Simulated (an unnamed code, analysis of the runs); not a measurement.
# linear Pt chain: one bond drawn out, part 3 of 4

How fast does the current decay across a gap in a linear Pt chain?

unnamed code; DFT revPBE, plane waves, PAW; relaxation of a chain's period (the session's first sound run).

So far, conductance of the junction (G₀): step 4 (transmission, stretch of the bond -0.2 Å, k-mesh 1×1×5) 3.93; step 5 (stretch of the bond 0.3 Å) 3.72.

### 7. Transmission between the leads, stretch of the bond 0.7 Å, k-mesh 1×1×5

This step: DFT revPBE, plane waves, PAW; transmission of a junction in a chain (unnamed code).

The bond is now opened by 0.7 Å, the other bonds kept.

The cell differs from the one that the last finished run ended in (c 28.656 → 29.056 Å).

File input.yaml:

```yaml
crystal:
  lattice:
    - [7.5, 0.0, 0.0]
    - [0.0, 7.5, 0.0]
    - [0.0, 0.0, 29.0559650162]
  atoms:
    - { symbol: Pt, position: [0.5, 0.5, 0.0] }
    - { symbol: Pt, position: [0.5, 0.5, 0.081325713] }
    - { symbol: Pt, position: [0.5, 0.5, 0.162651427] }
    - { symbol: Pt, position: [0.5, 0.5, 0.24397714] }
    - { symbol: Pt, position: [0.5, 0.5, 0.325302854] }
    - { symbol: Pt, position: [0.5, 0.5, 0.406628567] }
    - { symbol: Pt, position: [0.5, 0.5, 0.512045719] }
    - { symbol: Pt, position: [0.5, 0.5, 0.593371433] }
    - { symbol: Pt, position: [0.5, 0.5, 0.674697146] }
    - { symbol: Pt, position: [0.5, 0.5, 0.75602286] }
    - { symbol: Pt, position: [0.5, 0.5, 0.837348573] }
    - { symbol: Pt, position: [0.5, 0.5, 0.918674287] }
kpoints:
  mp_grid: { grid: [1, 1, 5] }
scf:
  occupations: { method: fermi_dirac, width: 0.05 }
hamiltonian:
  xc: revpbe
output:
  transmission:
    e_range: [-2, 2]
    de: 0.035
    kmesh: [1, 1]
    reduced_basis: true
    leads: [[11, 0]]
  dos: { projected: true, e_range: [-4, 3] }
  write_potential: true
  write_density: true
  volumetric_format: npy
```

Started as:

```bash
> dft run input.yaml --threads 4 --pin off --max-ram 8192MiB --backend cpu --events-out ev --progress --plain --runs-dir out
```

Numbers of over 12 decimals in the logs are rounded to 6 here.

The log of the run:

```text
[...]
Crystal: 12 atoms, lattice volume = 1634.398 Å³
Basis set: ecut = 420 eV, 31945 PW (Γ)
Bands: 130, of which v1, the nominal top of the filled ones, is band 108 counted from 1 (107 counted from 0)
Symmetry: 16 space group operations
[...]
k-points: 3 of 5
[...]
basis      : 497 plane waves across, 36 finite elements along
  points     : 1, standing for a mesh of 1 x 1
[...]
filled         : 31.0 meV under the level at which it is neutral
    channels       : 4.000000e0 a spin
[...]
junction   : crystal 0 to crystal 0, -0.48 to 26.21 Å
    transmission   : 2.468486e0 a spin
[...]
conductance    : 3.3945e14 S/m² at 300 K (3.3948e14 on every other energy)
[...]
resistance     : 1.1310e-3 Ω µm² beyond half of each lead's own
[key lines of the parts left out:]
SCF converged after 12 iterations
Free energy (F): -150364.956320 eV
Fermi energy:    -2.809286 eV
```

The job ended after 2 min (4 threads of AMD EPYC 7571, shared host; peak memory 2.9 GiB; 7.5 min of CPU time).

Transmission, one spin against energy, zero at the Fermi level:

| energy (eV) | transmission, one spin |
| --- | --- |
| -2.0000 | 0.803 |
| -1.7550 | 0.944 |
| -1.5100 | 1.11 |
| -1.2650 | 1.29 |
| -0.9850 | 1.46 |
| -0.7400 | 1.68 |
| -0.4950 | 3.01 |
| -0.2500 | 2.14 |
| -0.0050 | 2.47 |
| 0.0650 | 2.52 |
| 0.2400 | 2.17 |
| 0.4850 | 1.79 |
| 0.7650 | 1.19 |
| 1.0100 | 0.928 |
| 1.2550 | 0.932 |
| 1.5000 | 0.938 |
| 1.7450 | 0.945 |

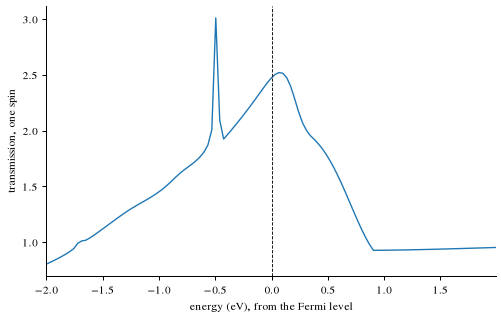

Transmission, one spin, plotted against energy.

The conductance is 2.46 G₀, with 4 channels a spin open in the lead. The conductance is 0.66 times that of the last run that gave one. The lead's Hamiltonian steps by 8.2 meV, which the program lets pass, though it counts in the error estimate.

### 8. Transmission between the leads, stretch of the bond 1.2 Å, k-mesh 1×1×5

The bond is now opened by 1.2 Å, the other bonds kept.

The cell differs from the one that the last finished run ended in (c 29.056 → 29.556 Å).

input.yaml, the sections that differ from step 7:

```yaml
crystal:
  lattice:
    - [7.5, 0.0, 0.0]
    - [0.0, 7.5, 0.0]
    - [0.0, 0.0, 29.5559650162]
  atoms:
    - { symbol: Pt, position: [0.5, 0.5, 0.0] }
    - { symbol: Pt, position: [0.5, 0.5, 0.079949922] }
    - { symbol: Pt, position: [0.5, 0.5, 0.159899843] }
    - { symbol: Pt, position: [0.5, 0.5, 0.239849765] }
    - { symbol: Pt, position: [0.5, 0.5, 0.319799686] }
    - { symbol: Pt, position: [0.5, 0.5, 0.399749608] }
    - { symbol: Pt, position: [0.5, 0.5, 0.520300471] }
    - { symbol: Pt, position: [0.5, 0.5, 0.600250392] }
    - { symbol: Pt, position: [0.5, 0.5, 0.680200314] }
    - { symbol: Pt, position: [0.5, 0.5, 0.760150235] }
    - { symbol: Pt, position: [0.5, 0.5, 0.840100157] }
    - { symbol: Pt, position: [0.5, 0.5, 0.920050078] }
# kpoints, scf, hamiltonian, output: as in step 7
```

The log of the run:

```text
[...]
Crystal: 12 atoms, lattice volume = 1662.523 Å³
Basis set: ecut = 420 eV, 32563 PW (Γ)
Bands: 130, of which v1, the nominal top of the filled ones, is band 108 counted from 1 (107 counted from 0)
Symmetry: 16 space group operations
[...]
k-points: 3 of 5
[...]
basis      : 497 plane waves across, 37 finite elements along
  points     : 1, standing for a mesh of 1 x 1
[...]
filled         : 39.0 meV under the level at which it is neutral
    channels       : 4.000000e0 a spin
[...]
junction   : crystal 0 to crystal 0, -0.48 to 26.71 Å
    transmission   : 1.053500e0 a spin
[...]
conductance    : 1.4497e14 S/m² at 300 K (1.4499e14 on every other energy)
[...]
resistance     : 5.0831e-3 Ω µm² beyond half of each lead's own
[key lines of the parts left out:]
SCF converged after 14 iterations
Free energy (F): -150364.484317 eV
Fermi energy:    -2.838175 eV
```

Wall time 2.1 min (4 threads); peak memory 2.9 GiB.

The conductance is 1.05 G₀, with 4 channels a spin open in the lead. The conductance is 0.43 times that of the last run that gave one. The lead's Hamiltonian steps by 6.3 meV, which the program lets pass, though it counts in the error estimate.

### 9. The open system, stretch of the bond 1.8 Å, k-mesh 1×1×4

The bond is now opened by 1.8 Å, the other bonds kept.

The cell differs from the one that the last finished run ended in (c 29.556 → 30.156 Å).

File input.yaml:

```yaml
crystal:
  lattice:
    - [7.5, 0.0, 0.0]
    - [0.0, 7.5, 0.0]
    - [0.0, 0.0, 30.1559650162]
  atoms:
    - { symbol: Pt, position: [0.5, 0.5, 0.0] }
    - { symbol: Pt, position: [0.5, 0.5, 0.078359193] }
    - { symbol: Pt, position: [0.5, 0.5, 0.156718386] }
    - { symbol: Pt, position: [0.5, 0.5, 0.235077579] }
    - { symbol: Pt, position: [0.5, 0.5, 0.313436772] }
    - { symbol: Pt, position: [0.5, 0.5, 0.391795965] }
    - { symbol: Pt, position: [0.5, 0.5, 0.529844842] }
    - { symbol: Pt, position: [0.5, 0.5, 0.608204035] }
    - { symbol: Pt, position: [0.5, 0.5, 0.686563228] }
    - { symbol: Pt, position: [0.5, 0.5, 0.764922421] }
    - { symbol: Pt, position: [0.5, 0.5, 0.843281614] }
    - { symbol: Pt, position: [0.5, 0.5, 0.921640807] }
kpoints:
  mp_grid: { grid: [1, 1, 4] }
scf:
  occupations: { method: fermi_dirac, width: 0.05 }
hamiltonian:
  xc: revpbe
output:
  transmission:
    e_range: [-2, 2]
    de: 0.035
    kmesh: [1, 1]
    reduced_basis: true
    leads: [[11, 0]]
  dos: { projected: true, e_range: [-4, 3] }
  write_potential: true
  write_density: true
  volumetric_format: npy
  elf: true
```

The log of the run:

```text
[...]
Crystal: 12 atoms, lattice volume = 1696.273 Å³
Basis set: ecut = 420 eV, 33213 PW (Γ)
Bands: 130, of which v1, the nominal top of the filled ones, is band 108 counted from 1 (107 counted from 0)
Symmetry: 16 space group operations
[...]
k-points: 3 of 4
[...]
points     : 1, standing for a mesh of 1 x 1
[...]
filled         : 41.2 meV under the level at which it is neutral
    channels       : 4.000000e0 a spin
[...]
junction   : crystal 0 to crystal 0, -0.48 to 27.31 Å
    transmission   : 3.293210e-1 a spin
[...]
conductance    : 4.5467e13 S/m² at 300 K (4.5481e13 on every other energy)
[...]
resistance     : 2.0179e-2 Ω µm² beyond half of each lead's own
[key lines of the parts left out:]
SCF converged after 14 iterations
Free energy (F): -150364.295540 eV
Fermi energy:    -2.871421 eV
```

Run time: 2.2 min. Hardware: 4 threads; peak memory 3 GiB; 8.1 min of CPU time.

The conductance is 0.330 G₀, with 4 channels a spin open in the lead. The conductance is 0.31 times that of the last run that gave one. The lead's Hamiltonian steps by 16.4 meV, which the program lets pass, though it counts in the error estimate.

### 10. Landauer integrals

This step: Landauer integrals over the computed T(E), interpolated linearly between its energies (analysis of the runs above).

Numbers from this step:

```
conductance at 300 K, interpolated from T(E) : 0.3301 G₀
thermopower at 300 K                         : -3.885 μV/K
Lorenz number over L0                        : 0.9964
```

T(E) held rigid; rough near sharp steps of T(E). Table of conductance at 300 K by shift of the leads' level:

| shift of the leads' level (eV) | conductance at 300 K (G₀) |
| --- | --- |
| -1.6 | 0.0584 |
| -1.4 | 0.0813 |
| -1.2 | 0.109 |
| -1.0 | 0.121 |
| -0.8 | 0.132 |
| -0.6 | 0.164 |
| -0.4 | 0.225 |
| -0.2 | 0.288 |
| 0.0 | 0.330 |
| 0.2 | 0.356 |
| 0.4 | 0.344 |
| 0.6 | 0.323 |
| 0.8 | 0.312 |
| 1.0 | 0.318 |
| 1.2 | 0.334 |
| 1.4 | 0.356 |
| 1.6 | 0.382 |

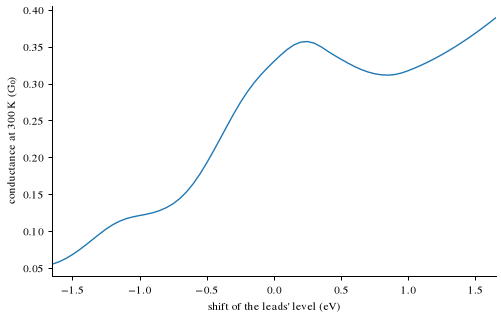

Conductance at 300 K, plotted against shift of the leads' level.

T(E) held rigid; rough near sharp steps of T(E). Table of thermopower at 300 K by shift of the leads' level:

| shift of the leads' level (eV) | thermopower at 300 K (μV/K) |
| --- | --- |
| -1.6 | -9.56 |
| -1.4 | -12.8 |
| -1.2 | -7.17 |
| -1.0 | -2.14 |
| -0.8 | -5.16 |
| -0.6 | -10.8 |
| -0.4 | -10.9 |
| -0.2 | -6.68 |
| 0.0 | -3.89 |
| 0.2 | -0.906 |
| 0.4 | 2.49 |
| 0.6 | 2.00 |
| 0.8 | 0.426 |
| 1.0 | -1.57 |
| 1.2 | -2.11 |
| 1.4 | -2.46 |
| 1.6 | -2.69 |

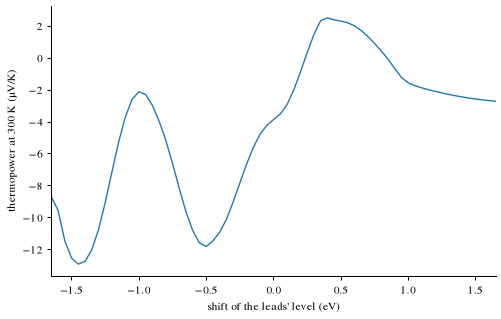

Thermopower at 300 K, plotted against shift of the leads' level.

The two levels move by half the bias each and T(E) is held rigid. Table of current from the zero-bias T(E) by bias:

| bias (V) | current from the zero-bias T(E) (μA) |
| --- | --- |
| 0.000 | 0 |
| 0.100 | 2.56 |
| 0.200 | 5.11 |
| 0.300 | 7.65 |
| 0.400 | 10.2 |
| 0.500 | 12.6 |
| 0.600 | 15.1 |
| 0.700 | 17.4 |
| 0.800 | 19.6 |
| 0.900 | 21.8 |
| 1.000 | 23.9 |
| 1.100 | 25.9 |
| 1.200 | 27.8 |
| 1.300 | 29.7 |
| 1.400 | 31.5 |
| 1.500 | 33.2 |
| 1.600 | 35.0 |
| 1.700 | 36.7 |
| 1.800 | 38.4 |
| 1.900 | 40.1 |
| 2.000 | 41.8 |

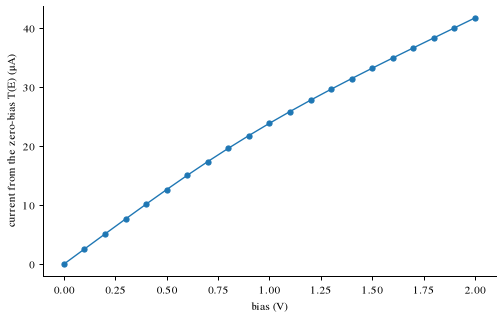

Current from the zero-bias T(E) against bias.

The thermopower is -3.89 μV/K. The Lorenz ratio is 1.00, where the Wiedemann-Franz law gives 1. Moving the level by up to 0.1 eV either way gives -4.8 to -3.0 μV/K.

### 11. Transmission, stretch of the bond 2.5 Å, k-mesh 1×1×4

This step: DFT revPBE, plane waves, PAW; transmission of a junction in a chain (unnamed code).

The bond is now opened by 2.5 Å, the other bonds kept.

The cell differs from the one that the last finished run ended in (c 30.156 → 30.856 Å).

File input.yaml:

```yaml
crystal:
  lattice:
    - [7.5, 0.0, 0.0]
    - [0.0, 7.5, 0.0]
    - [0.0, 0.0, 30.8559650162]
  atoms:
    - { symbol: Pt, position: [0.5, 0.5, 0.0] }
    - { symbol: Pt, position: [0.5, 0.5, 0.076581532] }
    - { symbol: Pt, position: [0.5, 0.5, 0.153163065] }
    - { symbol: Pt, position: [0.5, 0.5, 0.229744597] }
    - { symbol: Pt, position: [0.5, 0.5, 0.30632613] }
    - { symbol: Pt, position: [0.5, 0.5, 0.382907662] }
    - { symbol: Pt, position: [0.5, 0.5, 0.540510806] }
    - { symbol: Pt, position: [0.5, 0.5, 0.617092338] }
    - { symbol: Pt, position: [0.5, 0.5, 0.69367387] }
    - { symbol: Pt, position: [0.5, 0.5, 0.770255403] }
    - { symbol: Pt, position: [0.5, 0.5, 0.846836935] }
    - { symbol: Pt, position: [0.5, 0.5, 0.923418468] }
kpoints:
  mp_grid: { grid: [1, 1, 4] }
scf:
  occupations: { method: fermi_dirac, width: 0.05 }
hamiltonian:
  xc: revpbe
output:
  transmission:
    e_range: [-2, 2]
    de: 0.035
    kmesh: [1, 1]
    reduced_basis: true
    leads: [[11, 0]]
  dos: { projected: true, e_range: [-4, 3] }
  write_potential: true
  write_density: true
  volumetric_format: npy
```

The log of the run:

```text
[...]
Crystal: 12 atoms, lattice volume = 1735.648 Å³
Basis set: ecut = 420 eV, 33951 PW (Γ)
Bands: 130, of which v1, the nominal top of the filled ones, is band 108 counted from 1 (107 counted from 0)
Symmetry: 16 space group operations
[...]
k-points: 3 of 4
[...]
points     : 1, standing for a mesh of 1 x 1
[...]
filled         : 41.8 meV under the level at which it is neutral
    channels       : 4.000000e0 a spin
[...]
junction   : crystal 0 to crystal 0, -0.48 to 28.01 Å
    transmission   : 7.325384e-2 a spin
[...]
conductance    : 1.0152e13 S/m² at 300 K (1.0158e13 on every other energy)
[...]
resistance     : 9.6690e-2 Ω µm² beyond half of each lead's own
[key lines of the parts left out:]
SCF converged after 15 iterations
Free energy (F): -150364.254641 eV
Fermi energy:    -2.915407 eV
```

It took 2.5 min on 4 threads; peak memory 3.1 GiB; 9.2 min of CPU time.

The transmission, one spin by energy, zero at the Fermi level:

| energy (eV) | transmission, one spin |
| --- | --- |
| -2.000 | 0.00400 |
| -1.510 | 0.00927 |
| -0.985 | 0.0209 |
| -0.495 | 0.0373 |
| -0.005 | 0.0733 |
| 0.485 | 0.0833 |
| 1.010 | 0.0911 |
| 1.500 | 0.119 |

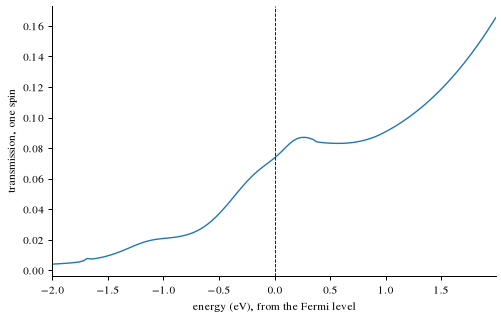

Transmission, one spin, plotted against energy.

The conductance is 0.0737 G₀, with 4 channels a spin open in the lead. The conductance is 0.22 times that of the last run that gave one. The lead's Hamiltonian steps by 20.7 meV, which the program lets pass, though it counts in the error estimate.

### 12. Transmission, stretch of the bond 3.3 Å, k-mesh 1×1×4

The bond is now opened by 3.3 Å, the other bonds kept.

The cell differs from the one that the last finished run ended in (c 30.856 → 31.656 Å).

input.yaml, the sections that differ from step 11:

```yaml
crystal:
  lattice:
    - [7.5, 0.0, 0.0]
    - [0.0, 7.5, 0.0]
    - [0.0, 0.0, 31.6559650162]
  atoms:
    - { symbol: Pt, position: [0.5, 0.5, 0.0] }
    - { symbol: Pt, position: [0.5, 0.5, 0.074646187] }
    - { symbol: Pt, position: [0.5, 0.5, 0.149292374] }
    - { symbol: Pt, position: [0.5, 0.5, 0.223938561] }
    - { symbol: Pt, position: [0.5, 0.5, 0.298584748] }
    - { symbol: Pt, position: [0.5, 0.5, 0.373230935] }
    - { symbol: Pt, position: [0.5, 0.5, 0.552122878] }
    - { symbol: Pt, position: [0.5, 0.5, 0.626769065] }
    - { symbol: Pt, position: [0.5, 0.5, 0.701415252] }
    - { symbol: Pt, position: [0.5, 0.5, 0.776061439] }
    - { symbol: Pt, position: [0.5, 0.5, 0.850707626] }
    - { symbol: Pt, position: [0.5, 0.5, 0.925353813] }
# kpoints, scf, hamiltonian, output: as in step 11
```

The log of the run:

```text
[...]
Crystal: 12 atoms, lattice volume = 1780.648 Å³
Basis set: ecut = 420 eV, 34785 PW (Γ)
Bands: 130, of which v1, the nominal top of the filled ones, is band 108 counted from 1 (107 counted from 0)
Symmetry: 16 space group operations
[...]
k-points: 3 of 4
[...]
points     : 1, standing for a mesh of 1 x 1
[...]
filled         : 42.1 meV under the level at which it is neutral
    channels       : 4.000000e0 a spin
[...]
junction   : crystal 0 to crystal 0, -0.48 to 28.81 Å
    transmission   : 1.251854e-2 a spin
[...]
conductance    : 1.7404e12 S/m² at 300 K (1.7421e12 on every other energy)
[...]
resistance     : 5.7276e-1 Ω µm² beyond half of each lead's own
[key lines of the parts left out:]
SCF converged after 16 iterations
Free energy (F): -150364.251444 eV
Fermi energy:    -2.969162 eV
```

Elapsed: 2.5 min, on 4 threads; peak memory 3.1 GiB.

The conductance is 0.0126 G₀, with 4 channels a spin open in the lead. The conductance is 0.17 times that of the last run that gave one. The lead's Hamiltonian steps by 21.9 meV, which the program lets pass, though it counts in the error estimate. The largest term of the program's error estimate is 5 %.

### 13. The open system, stretch of the bond 4.2 Å, k-mesh 1×1×4

The bond is now opened by 4.2 Å, the other bonds kept.

The cell differs from the one that the last finished run ended in (c 31.656 → 32.556 Å).

input.yaml, the sections that differ from step 12:

```yaml
crystal:
  lattice:
    - [7.5, 0.0, 0.0]
    - [0.0, 7.5, 0.0]
    - [0.0, 0.0, 32.5559650162]
  atoms:
    - { symbol: Pt, position: [0.5, 0.5, 0.0] }
    - { symbol: Pt, position: [0.5, 0.5, 0.072582615] }
    - { symbol: Pt, position: [0.5, 0.5, 0.145165231] }
    - { symbol: Pt, position: [0.5, 0.5, 0.217747846] }
    - { symbol: Pt, position: [0.5, 0.5, 0.290330461] }
    - { symbol: Pt, position: [0.5, 0.5, 0.362913077] }
    - { symbol: Pt, position: [0.5, 0.5, 0.564504308] }
    - { symbol: Pt, position: [0.5, 0.5, 0.637086923] }
    - { symbol: Pt, position: [0.5, 0.5, 0.709669539] }
    - { symbol: Pt, position: [0.5, 0.5, 0.782252154] }
    - { symbol: Pt, position: [0.5, 0.5, 0.854834769] }
    - { symbol: Pt, position: [0.5, 0.5, 0.927417385] }
# kpoints, scf, hamiltonian, output: as in step 12
```

The log of the run:

```text
[...]
Crystal: 12 atoms, lattice volume = 1831.273 Å³
Basis set: ecut = 420 eV, 35781 PW (Γ)
Bands: 130, of which v1, the nominal top of the filled ones, is band 108 counted from 1 (107 counted from 0)
Symmetry: 16 space group operations
[...]
k-points: 3 of 4
[...]
basis      : 497 plane waves across, 41 finite elements along
  points     : 1, standing for a mesh of 1 x 1
[...]
filled         : 42.4 meV under the level at which it is neutral
    channels       : 4.000000e0 a spin
[...]
junction   : crystal 0 to crystal 0, -0.48 to 29.71 Å
    transmission   : 1.652655e-3 a spin
[...]
conductance    : 2.3041e11 S/m² at 300 K (2.3070e11 on every other energy)
[...]
resistance     : 4.3382e0 Ω µm² beyond half of each lead's own
[key lines of the parts left out:]
SCF converged after 14 iterations
Free energy (F): -150364.252723 eV
Fermi energy:    -3.029676 eV
```

Run time: 2.6 min. Hardware: 4 threads; peak memory 3.2 GiB.

The conductance is 0.00167 G₀, with 4 channels a spin open in the lead. The conductance is 0.13 times that of the last run that gave one. The lead's Hamiltonian steps by 22.2 meV, which the program lets pass, though it counts in the error estimate. The largest term of the program's error estimate is 7 %.

### 14. The series together

Times are for 4 threads of AMD EPYC 7571, shared host. The runs compared:

| no. | stretch of the bond (Å) | conductance at 300 K (G₀) | time | memory (GiB) |
| --- | --- | --- | --- | --- |
| 1 | -0.2 | 3.926 | 2.2 min | 2.8 |
| 2 | 0.3 | 3.723 | 2 min | 2.9 |
| 3 | 0.7 | 2.464 | 2 min | 2.9 |
| 4 | 1.2 | 1.052 | 2.1 min | 2.9 |
| 5 | 1.8 | 0.3301 | 2.2 min | 3.0 |
| 6 | 2.5 | 0.07370 | 2.5 min | 3.1 |
| 7 | 3.3 | 0.01264 | 2.5 min | 3.1 |
| 8 | 4.2 | 0.001673 | 2.6 min | 3.2 |

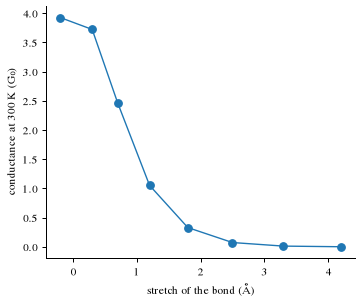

The series as plots.

The runs together. Transmission against energy, zero at the Fermi level:

| energy (eV) | -0.2 | 0.3 | 1.2 | 1.8 | 3.3 | 4.2 |
| --- | --- | --- | --- | --- | --- | --- |
| -2.0000 | 2.11 | 2.18 | 0.202 | 0.0336 | 3.8e-4 | 2.8e-5 |
| -1.7550 | 2.82 | 2.31 | 0.255 | 0.0442 | 5.4e-4 | 4.2e-5 |
| -1.5100 | 3.93 | 2.59 | 0.339 | 0.0666 | 0.00103 | 8.9e-5 |
| -1.2650 | 5.58 | 3.03 | 0.440 | 0.101 | 0.00197 | 1.9e-4 |
| -0.9850 | 5.73 | 3.64 | 0.499 | 0.122 | 0.00281 | 2.9e-4 |
| -0.7400 | 5.28 | 4.40 | 0.565 | 0.138 | 0.00345 | 3.8e-4 |
| -0.6000 | 4.60 | 5.33 | 0.635 | 0.163 | 0.00443 | 5.0e-4 |
| -0.4950 | 4.60 | 3.93 | 0.713 | 0.194 | 0.00562 | 6.6e-4 |
| -0.2500 | 3.90 | 3.60 | 0.891 | 0.275 | 0.00931 | 0.00115 |
| -0.0050 | 3.93 | 3.72 | 1.05 | 0.329 | 0.0125 | 0.00165 |
| 0.1000 | 3.93 | 3.74 | 1.08 | 0.347 | 0.0143 | 0.00195 |
| 0.2400 | 3.89 | 3.54 | 1.02 | 0.359 | 0.0159 | 0.00222 |
| 0.4850 | 2.91 | 2.73 | 0.896 | 0.334 | 0.0156 | 0.00225 |
| 0.7650 | 2.66 | 2.14 | 0.728 | 0.312 | 0.0169 | 0.00262 |
| 1.0100 | 1.000 | 0.994 | 0.686 | 0.318 | 0.0194 | 0.00318 |
| 1.2550 | 1.000 | 0.994 | 0.703 | 0.340 | 0.0232 | 0.00405 |
| 1.5000 | 1.000 | 0.995 | 0.724 | 0.368 | 0.0286 | 0.00535 |
| 1.7450 | 1.000 | 0.996 | 0.750 | 0.403 | 0.0360 | 0.00726 |

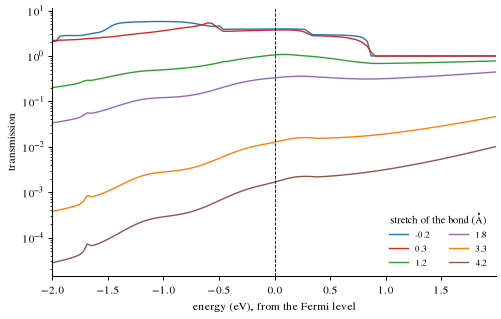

Transmission, plotted against energy.

(Part 3 of 4 ends here.)

[Logs are printed without paths, hosts, clocks, repeated set-up lines and the standing remarks that a program may print on its own settings, such as how far it seeks lower states.]

[Hosts, paths, dates, database ids (printed as entryN), source tags and the programs' standing remarks are cut or masked in the printed files.]
